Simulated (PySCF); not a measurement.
**CuO (charge +1, triplet): density, localisation and related maps**

```yaml
atoms:
  - { symbol: Cu, position_ang: [0.0000, 0.0000, -0.3615] }
  - { symbol: O, position_ang: [0.0000, 0.0000, 1.4225] }
```

All numbers below come from PBE0/cc-pVDZ(-PP), non-relativistic Hamiltonian with scalar-relativistic core potentials where named, at a bond length of 1.784 Å (PySCF 2.14.0).

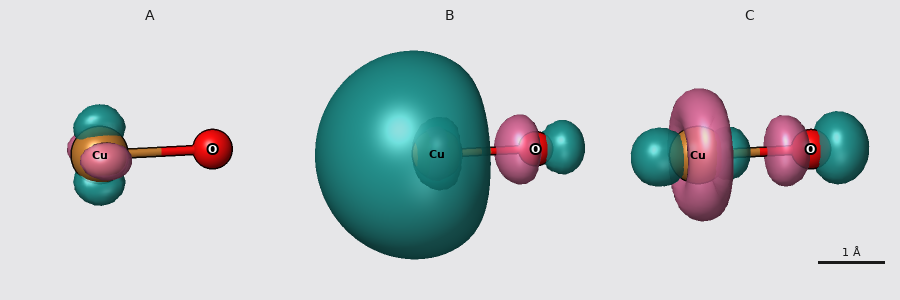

Figure 1. Three frontier α-spin orbitals, each drawn at the value that holds 80 % of its norm (teal and pink are the two phases), in no order; of a degenerate pair one member is drawn.

Q: Name the orbitals and rank them from lowest to highest energy.

A: Orbital A: δ, occupied in this spin, −17.41 eV; almost wholly on Cu.
Orbital C: σ, occupied in this spin, −16.46 eV; mainly on Cu (80 %).
Orbital B: σ, empty in this spin, −9.64 eV; mainly on Cu (95 %).

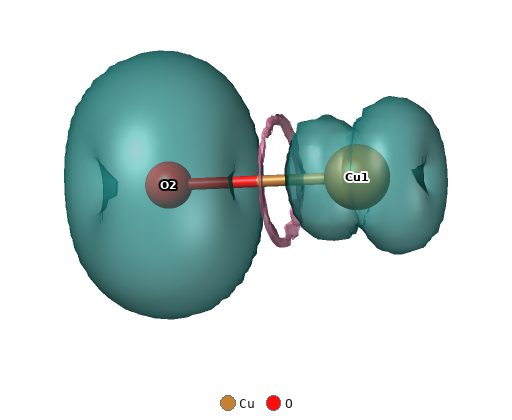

Figure 2. Isosurfaces of the spin density at +0.03 (teal) and −0.03 e/Å³ (pink), seen from one side.

Q: Describe the spin distribution.

A: The unpaired spin (2 electrons) lies mostly on O2 (about 1.7) and Cu1 (about 0.3), in electrons by Hirshfeld's partition.

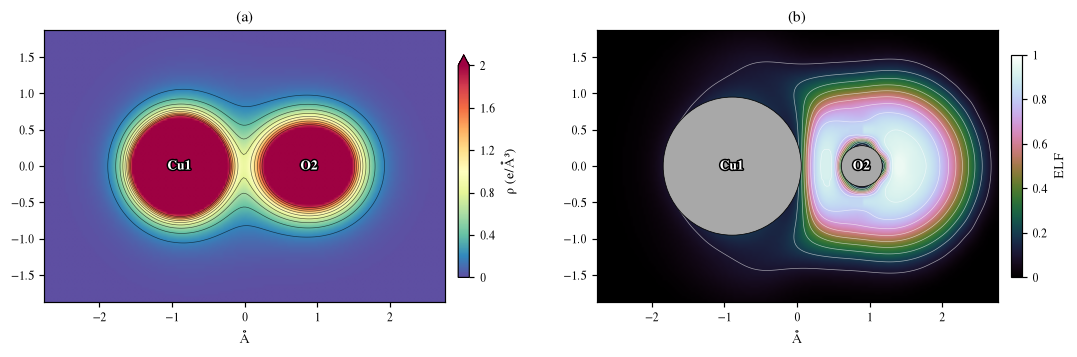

Figure 3. (a) electron density; (b) ELF on a plane that holds the molecular axis. Grey discs cover the atomic cores in the ELF map.

Q: Interpret the plot.

A:
- The plane passes through Cu and O nuclei.
- Cu–O (1.78 Å): ρ is about 0.86 e/Å³ halfway; the ELF peaks at about 0.90 in the valence shell of O, 0.5 Å from its nucleus, and is about 0.15 at the midpoint.

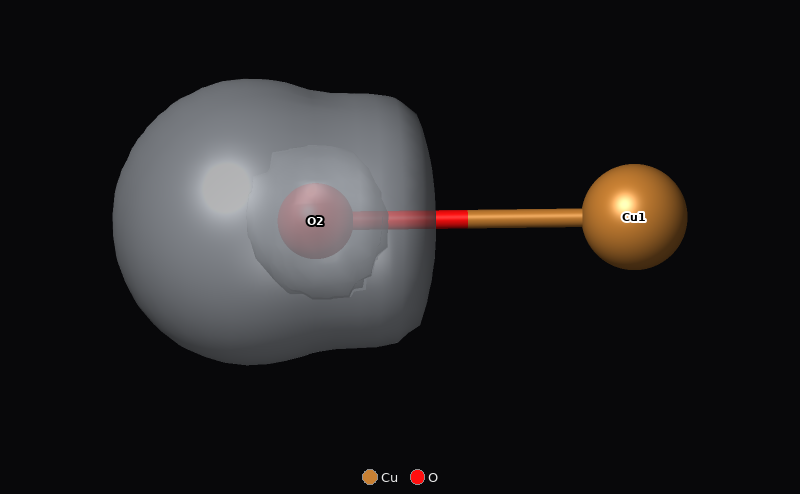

Figure 4. Isosurface of the electron localisation function at 0.75 (grey), seen from one side. Core shells and regions of very low density are left out.

Q: Identify the bonds, lone pairs and shells in this picture.

A: The ELF exceeds this value in one lobe on O, pointing away from the bonds (non-bonding electrons, which may merge into one lobe).
